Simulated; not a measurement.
# K on Ta(100): the work function

The potential energy of an electron, averaged over planes parallel to the surface, for a clean slab of Ta(100) and one with K on its upper face (PBEsol). Zero is each slab's Fermi level.

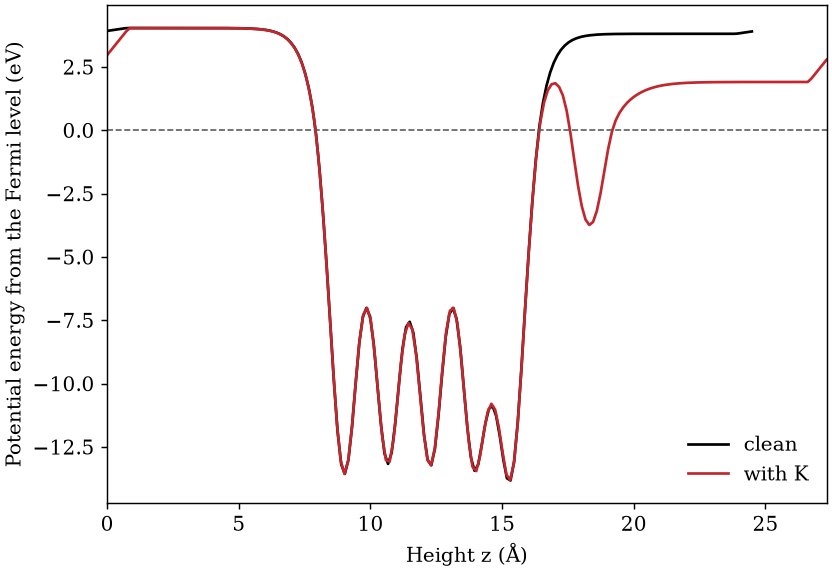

There is one K atom to 21.9 Å² of surface. K lowers the work function of the covered face from 3.81 to 1.91 eV; the bare lower face of the same slab stays at 4.04 eV. A drop means that the layer carries a dipole with its positive end outwards, of 0.23 e Å for each adsorbate. The slopes at the cell's edges are the counter-step of the dipole correction.

Values given without a source come from calculations.

Wall times of the underlying runs (PBEsol, cutoff 420 eV), all on 4 threads of Arm Neoverse V1, shared host:

| run | formula | atoms | k-mesh | wall time |
| --- | --- | --- | --- | --- |
| relaxation of atoms | Ta | 5 | 9×9×1 | 19 s |
| relaxation of atoms and DOS | KTa10 | 22 | 5×5×1 | 4.3 min |
